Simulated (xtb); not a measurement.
**GFN1-xTB run of CH3NOSi (SMILES C1=N[SiH2]O1)**

Aim: a geometry optimisation of CH3NOSi. 

Program for the calculation: xtb 6.7.1.

1 further run of the same task is left out (set aside as unsound or not needed).

## (1) The system as given

The species is CH3NOSi (7 atoms), meant as a singlet with charge 0. SMILES: `C1=N[SiH2]O1`. All atoms were displaced at random from a relaxed shape. The run starts from this shape.

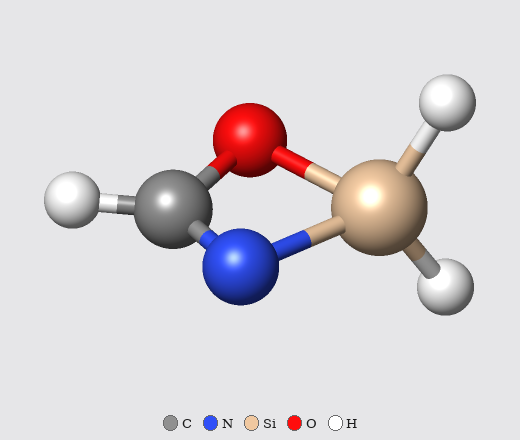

The structure, seen from a chosen angle (carbon grey, nitrogen blue, silicon light orange, oxygen red, hydrogen white).

## (2) A geometry optimisation at GFN1-xTB

detailed.inp

```
$opt
   engine=inertial
$end
```

geom.xyz

```xyz
7
CH3NOSi
C     -0.087240    -0.592680    -1.023760
N      0.150800    -1.202910     0.014630
Si     0.123240     0.304550     0.943140
O     -0.219270     0.789550    -0.744530
H     -0.283150    -0.981360    -1.993200
H     -1.011630     0.706760     1.684420
H      1.354200     0.913630     1.289500
```

Started as:

```console
$ xtb geom.xyz --input detailed.inp -o normal --gfn 1 --parallel 1 > run.log 2> xtb.err
```

The program printed:

```text
* xtb version 6.7.1
   ID    Z sym.   atoms
    1    6 C      1
    2    7 N      2
    3   14 Si     3
    4    8 O      4
    5    1 H      5-7

           -------------------------------------------------
          |                Calculation Setup                |
           -------------------------------------------------

          program call               : xtb geom.xyz --input detailed.inp -o normal --gfn 1 --parallel 1
          coordinate file            : geom.xyz
          omp threads                :                     1

           -------------------------------------------------
          |                 G F N 1 - x T B                 |
           -------------------------------------------------

      * Hamiltonian:
        H0-scaling (s, p, d)           1.850000    2.250000    2.000000
        zeta-weighting                 0.000000
      * Dispersion:
        s8                             2.400000
        a1                             0.630000
        a2                             5.000000
        s9                             0.000000
      * Repulsion:
        kExp                           1.500000
        rExp                           1.000000
      * Coulomb:
        alpha                          2.000000
        third order                    atomic
        anisotropic                    false
      * Halogen bond correction:
        rad-scale                      1.300000
        damping                        0.440000

          ...................................................
          :                      SETUP                      :
          :.................................................:
          :  # basis functions                  28          :
          :  # atomic orbitals                  27          :
          :  # shells                           15          :
          :  # electrons                        22          :
          :  # halogen bonds                     0          :
          :  max. iterations                   250          :
          :  Hamiltonian                  GFN1-xTB          :
          :  restarted?                      false          :
          :  GBSA solvation                  false          :
          :  PC potential                    false          :
          :  electronic temp.          300.0000000     K    :
          :  accuracy                    1.0000000          :
          :  -> integral cutoff          0.2500000E+02      :
          :  -> integral neglect         0.1000000E-07      :
          :  -> SCF convergence          0.1000000E-05 Eh   :
          :  -> wf. convergence          0.2000000E-04 e    :
          :  Broyden damping             0.4000000          :
          :  net charge                          0          :
          :  unpaired electrons                  0          :
          ...................................................

 iter      E             dE          RMSdq      gap      omega  full diag
   1    -13.5433911 -0.135434E+02  0.798E+00    4.68       0.0  T
   2    -13.6127944 -0.694033E-01  0.446E+00    3.77       1.0  T
   3    -13.6127819  0.124443E-04  0.174E+00    4.15       1.0  T
[... 7 lines of this table left out ...]
  11    -13.6150784 -0.116808E-09  0.326E-05    3.96    1157.7  T

   *** convergence criteria satisfied after 11 iterations ***

         #    Occupation            Energy/Eh            Energy/eV
      -------------------------------------------------------------
         1        2.0000           -0.7728388             -21.0300
       ...           ...                  ...                  ...
         5        2.0000           -0.5798925             -15.7797
         6        2.0000           -0.5634606             -15.3325
         7        2.0000           -0.5383012             -14.6479
[... 8 lines of this table left out ...]
        16                         -0.0726450              -1.9768
       ...                                ...                  ...
        27                          1.5933232              43.3565
      -------------------------------------------------------------
                  HL-Gap            0.1454234 Eh            3.9572 eV
             Fermi-level           -0.3292362 Eh           -8.9590 eV

 SCC (total)                   0 d,  0 h,  0 min,  0.009 sec
 SCC setup                      ...        0 min,  0.000 sec (  1.119%)
 Dispersion                     ...        0 min,  0.000 sec (  0.413%)
 classical contributions        ...        0 min,  0.000 sec (  0.172%)
 integral evaluation            ...        0 min,  0.002 sec ( 25.559%)
 iterations                     ...        0 min,  0.002 sec ( 27.859%)
 molecular gradient             ...        0 min,  0.004 sec ( 42.801%)
 printout                       ...        0 min,  0.000 sec (  1.950%)

[... 23 lines left out ...]
          :   energy convergence        0.5000000E-05 Eh    :
[... 29 lines left out ...]
   gradient norm :     0.1113740 Eh/a0  converged?    E=F G=F D=F
[... 36 lines left out ...]
 * total energy  :   -13.4972474 Eh     change    :  -0.2073617E-02 Eh
[... 17 lines left out ...]
   gradient norm :     0.0533534 Eh/a0  converged?    E=F G=F D=F
[... 32 lines left out ...]
 * total energy  :   -13.5007894 Eh     change    :  -0.7049766E-03 Eh
[... 17 lines left out ...]
   gradient norm :     0.0459191 Eh/a0  converged?    E=F G=F D=F
[... 35 lines left out ...]
 * total energy  :   -13.5012063 Eh     change    :  -0.8703851E-04 Eh
[... 18 lines left out ...]
   gradient norm :     0.0418115 Eh/a0  converged?    E=F G=F D=F
[... 34 lines left out ...]
 * total energy  :   -13.5016573 Eh     change    :  -0.1737092E-03 Eh
[... 18 lines left out ...]
   gradient norm :     0.0326440 Eh/a0  converged?    E=F G=F D=F
[... 35 lines left out ...]
 * total energy  :   -13.5022560 Eh     change    :  -0.2109444E-03 Eh
[... 19 lines left out ...]
   gradient norm :     0.0214773 Eh/a0  converged?    E=F G=F D=F
[... 36 lines left out ...]
 * total energy  :   -13.5027990 Eh     change    :  -0.1599028E-03 Eh
[... 19 lines left out ...]
   gradient norm :     0.0243524 Eh/a0  converged?    E=F G=F D=F
[... 37 lines left out ...]
 * total energy  :   -13.5033429 Eh     change    :  -0.1879552E-03 Eh
[... 19 lines left out ...]
   gradient norm :     0.0194947 Eh/a0  converged?    E=F G=F D=F
[... 36 lines left out ...]
 * total energy  :   -13.5038799 Eh     change    :  -0.1496215E-03 Eh
[... 19 lines left out ...]
   gradient norm :     0.0113599 Eh/a0  converged?    E=F G=F D=F
[... 35 lines left out ...]
 * total energy  :   -13.5041293 Eh     change    :  -0.6684271E-04 Eh
[... 19 lines left out ...]
   gradient norm :     0.0118044 Eh/a0  converged?    E=F G=F D=F
[... 36 lines left out ...]
 * total energy  :   -13.5042618 Eh     change    :  -0.1752716E-04 Eh
[... 17 lines left out ...]
   gradient norm :     0.0095059 Eh/a0  converged?    E=T G=F D=T
[... 32 lines left out ...]
 * total energy  :   -13.5042815 Eh     change    :  -0.9388499E-05 Eh
[... 18 lines left out ...]
   gradient norm :     0.0076386 Eh/a0  converged?    E=F G=F D=F
[... 34 lines left out ...]
 * total energy  :   -13.5043166 Eh     change    :  -0.1191787E-04 Eh
[... 18 lines left out ...]
   gradient norm :     0.0049800 Eh/a0  converged?    E=F G=F D=F
[... 34 lines left out ...]
 * total energy  :   -13.5043501 Eh     change    :  -0.9949757E-05 Eh
[... 18 lines left out ...]
   gradient norm :     0.0041425 Eh/a0  converged?    E=F G=F D=F
[... 34 lines left out ...]
 * total energy  :   -13.5043741 Eh     change    :  -0.8071756E-05 Eh
[... 18 lines left out ...]
   gradient norm :     0.0044256 Eh/a0  converged?    E=F G=F D=F
[... 33 lines left out ...]
 * total energy  :   -13.5043936 Eh     change    :  -0.6926569E-05 Eh
[... 18 lines left out ...]
   gradient norm :     0.0033052 Eh/a0  converged?    E=F G=F D=F
[... 33 lines left out ...]
 * total energy  :   -13.5044123 Eh     change    :  -0.5684146E-05 Eh
[... 18 lines left out ...]
   gradient norm :     0.0024159 Eh/a0  converged?    E=T G=F D=F
[... 34 lines left out ...]
 * total energy  :   -13.5044252 Eh     change    :  -0.4243925E-05 Eh
[... 17 lines left out ...]
   gradient norm :     0.0031408 Eh/a0  converged?    E=F G=F D=F
[... 33 lines left out ...]
 * total energy  :   -13.5044467 Eh     change    :  -0.7942624E-05 Eh
[... 18 lines left out ...]
   gradient norm :     0.0013372 Eh/a0  converged?    E=T G=F D=F
[... 33 lines left out ...]
 * total energy  :   -13.5044537 Eh     change    :  -0.3642790E-06 Eh
[... 16 lines left out ...]
   gradient norm :     0.0018166 Eh/a0  converged?    E=T G=F D=T
[... 32 lines left out ...]
 * total energy  :   -13.5044560 Eh     change    :  -0.8194012E-06 Eh
[... 17 lines left out ...]
   gradient norm :     0.0009713 Eh/a0  converged?    E=T G=T D=T
[... 22 lines left out ...]
 final structure:
[... 61 lines left out ...]
          :  -> wf. convergence          0.2000000E-04 e    :
[... 10 lines left out ...]
   *** convergence criteria satisfied after 3 iterations ***

         #    Occupation            Energy/Eh            Energy/eV
      -------------------------------------------------------------
         1        2.0000           -0.7866805             -21.4067
       ...           ...                  ...                  ...
         5        2.0000           -0.5778067             -15.7229
         6        2.0000           -0.5766474             -15.6914
         7        2.0000           -0.5459952             -14.8573
[... 8 lines of this table left out ...]
        16                         -0.0673520              -1.8327
       ...                                ...                  ...
        27                          1.5184003              41.3178
      -------------------------------------------------------------
                  HL-Gap            0.1450348 Eh            3.9466 eV
             Fermi-level           -0.3364771 Eh           -9.1560 eV

 SCC (total)                   0 d,  0 h,  0 min,  0.004 sec
 SCC setup                      ...        0 min,  0.000 sec (  1.163%)
 Dispersion                     ...        0 min,  0.000 sec (  0.521%)
 classical contributions        ...        0 min,  0.000 sec (  0.132%)
 integral evaluation            ...        0 min,  0.001 sec ( 31.742%)
 iterations                     ...        0 min,  0.000 sec (  9.474%)
 molecular gradient             ...        0 min,  0.002 sec ( 54.635%)
 printout                       ...        0 min,  0.000 sec (  2.166%)

         :::::::::::::::::::::::::::::::::::::::::::::::::::::
         ::                     SUMMARY                     ::
         :::::::::::::::::::::::::::::::::::::::::::::::::::::
         :: total energy             -13.504456698595 Eh    ::
         :: gradient norm              0.000971318826 Eh/a0 ::
         :: HOMO-LUMO gap              3.946598392953 eV    ::
         ::.................................................::
         :: SCC energy               -13.609818991854 Eh    ::
         :: -> electrostatic           0.060329810991 Eh    ::
         :: repulsion energy           0.107163651927 Eh    ::
         :: dispersion energy         -0.001801358669 Eh    ::
         :: halogen bond corr.         0.000000000000 Eh    ::
         :: add. restraining           0.000000000000 Eh    ::
         :: total charge              -0.000000000000 e     ::
         :::::::::::::::::::::::::::::::::::::::::::::::::::::

           -------------------------------------------------
          |                Property Printout                |
           -------------------------------------------------

    * Orbital Energies and Occupations

         #    Occupation            Energy/Eh            Energy/eV
      -------------------------------------------------------------
         1        2.0000           -0.7866805             -21.4067
         2        2.0000           -0.7394365             -20.1211
         3        2.0000           -0.6547599             -17.8169
[... 18 lines of this table left out ...]
        22                          0.2703377               7.3563
       ...                                ...                  ...
        27                          1.5184003              41.3178
      -------------------------------------------------------------
                  HL-Gap            0.1450348 Eh            3.9466 eV
             Fermi-level           -0.3364771 Eh           -9.1560 eV

  Mulliken/CM5 charges         n(s)   n(p)   n(d)
     1C     0.42366  0.50627   0.998  2.579  0.000
     2N    -0.43569 -0.57430   1.569  3.867  0.000
     3Si    0.48106  0.31274   1.170  1.548  0.802
     4O    -0.44236 -0.47843   1.691  4.751  0.000
     5H     0.03703  0.10762   0.963  0.000  0.000
     6H    -0.03195  0.06304   1.032  0.000  0.000
     7H    -0.03174  0.06307   1.032  0.000  0.000

Wiberg/Mayer (AO) data.
largest (>0.10) Wiberg bond orders for each atom

 ---------------------------------------------------------------------------
     #   Z sym  total        # sym  WBO       # sym  WBO       # sym  WBO
 ---------------------------------------------------------------------------
     1   6 C    3.885 --     2 N    1.732     5 H    0.962     4 O    0.961
                             3 Si   0.223
     2   7 N    3.019 --     1 C    1.732     3 Si   1.096     4 O    0.136
     3  14 Si   4.344 --     4 O    1.137     2 N    1.096     6 H    0.936
                             7 H    0.936     1 C    0.223
     4   8 O    2.268 --     3 Si   1.137     1 C    0.961     2 N    0.136
     5   1 H    1.014 --     1 C    0.962
     6   1 H    0.996 --     3 Si   0.936
     7   1 H    0.996 --     3 Si   0.936
 ---------------------------------------------------------------------------

Topologies differ in total number of bonds
Writing topology from bond orders to xtbtopo.mol

 dipole moment from electron density (au)
     X       Y       Z
  -0.0475   0.3971  -0.0319  total (Debye):    1.020

           -------------------------------------------------
          |                Geometry Summary                 |
           -------------------------------------------------

      molecular mass/u    :       73.1261650
   center of mass at/Å    :        0.0061018      -0.0115517       0.0217712
  moments of inertia/u·Å² :        0.4066009E+02   0.5861455E+02   0.9334981E+02
rotational constants/cm⁻¹ :        0.4145990E+00   0.2876015E+00   0.1805856E+00

 * 7 selected distances

     #   Z          #   Z                                           value/Å
     1   6 C        2   7 N                                       1.2816338
     2   7 N        3  14 Si                                      1.7950285 (max)
     1   6 C        4   8 O                                       1.3958221
     3  14 Si       4   8 O                                       1.7000919
     1   6 C        5   1 H                                       1.0842966 (min)
     3  14 Si       6   1 H                                       1.4381572
     3  14 Si       7   1 H                                       1.4384677

 * 6 distinct bonds (by element types)

   Z      Z             #   av. dist./Å        max./Å        min./Å
   1 H    6 C           1     1.0842966     1.0842966     1.0842966
   6 C    7 N           1     1.2816338     1.2816338     1.2816338
   6 C    8 O           1     1.3958221     1.3958221     1.3958221
   1 H   14 Si          2     1.4383124     1.4384677     1.4381572
   7 N   14 Si          1     1.7950285     1.7950285     1.7950285
   8 O   14 Si          1     1.7000919     1.7000919     1.7000919

optimized geometry written to: xtbopt.xyz

           -------------------------------------------------
          | TOTAL ENERGY              -13.504456698595 Eh   |
          | GRADIENT NORM               0.000971318826 Eh/α |
          | HOMO-LUMO GAP               3.946598392953 eV   |
           -------------------------------------------------

------------------------------------------------------------------------
------------------------------------------------------------------------
 total:
 * wall-time:     0 d,  0 h,  0 min,  0.462 sec
 *  cpu-time:     0 d,  0 h,  0 min,  0.459 sec
 * ratio c/w:     0.994 speedup
 SCF:
 * wall-time:     0 d,  0 h,  0 min,  0.009 sec
 *  cpu-time:     0 d,  0 h,  0 min,  0.009 sec
 * ratio c/w:     0.991 speedup
 ANC optimizer:
 * wall-time:     0 d,  0 h,  0 min,  0.445 sec
 *  cpu-time:     0 d,  0 h,  0 min,  0.442 sec
 * ratio c/w:     0.994 speedup
```

Standard error:

```text
normal termination of xtb
```

It took 0.49 s on 1 thread of Intel Xeon at 2.70GHz, shared host.

The path in brief:

```tsv
step	energy from the first frame kept (eV)
0	0.0000
3	-0.1636
6	-0.2599
9	-0.2713
12	-0.2836
15	-0.2998
18	-0.3146
21	-0.3294
24	-0.3440
27	-0.3508
30	-0.3544
33	-0.3550
36	-0.3559
39	-0.3568
42	-0.3575
45	-0.3580
48	-0.3585
51	-0.3589
54	-0.3595
57	-0.3596
60	-0.3597
61	-0.3597
```

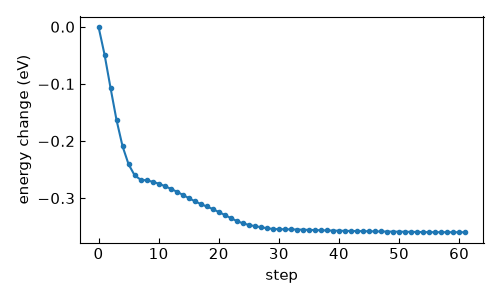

Energy along the run.

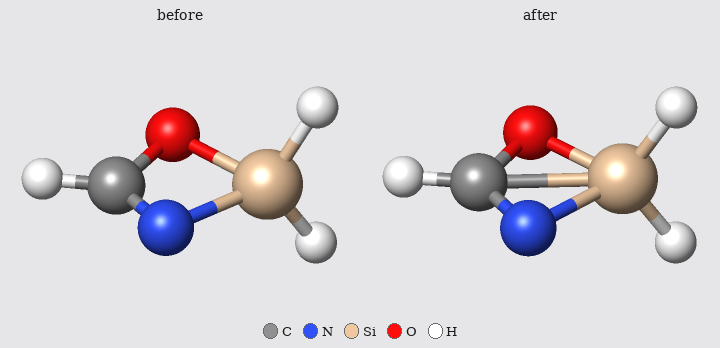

Before and after, at one scale.

After the run. Bond lengths: C1–N2 1.282 Å, N2–Si3 1.795 Å, C1–O4 1.396 Å, Si3–O4 1.700 Å, C1–H5 1.084 Å, Si3–H6 1.438 Å, Si3–H7 1.438 Å. Some angles: C1–N2–Si3 82.6°, N2–C1–O4 114.3°, N2–Si3–O4 80.1°, C1–O4–Si3 83.1°, N2–C1–H5 129.3°, O4–C1–H5 116.5°, N2–Si3–H6 116.5°, N2–Si3–H7 116.3°, O4–Si3–H6 111.5°, O4–Si3–H7 112.5°.

## (3) What came out

At GFN1-xTB:

| quantity | value |
| --- | --- |
| total energy at the end | -13.50446 Eh |
| dipole moment | 1.02 D |
| HOMO energy | -11.13 eV |
| LUMO energy | -7.18 eV |
| HOMO–LUMO gap | 3.95 eV |
| dispersion energy | -4.73 kJ/mol |

**Reading.** At the final geometry: Bond lengths: C1–N2 1.282 Å, N2–Si3 1.795 Å, C1–O4 1.396 Å, Si3–O4 1.700 Å, C1–H5 1.084 Å, Si3–H6 1.438 Å, Si3–H7 1.438 Å. Some angles: C1–N2–Si3 82.6°, N2–C1–O4 114.3°, N2–Si3–O4 80.1°, C1–O4–Si3 83.1°, N2–C1–H5 129.3°, O4–C1–H5 116.5°, N2–Si3–H6 116.5°, N2–Si3–H7 116.3°, O4–Si3–H6 111.5°, O4–Si3–H7 112.5°. The optimisation took 61 steps and changed the energy by -0.360 eV.
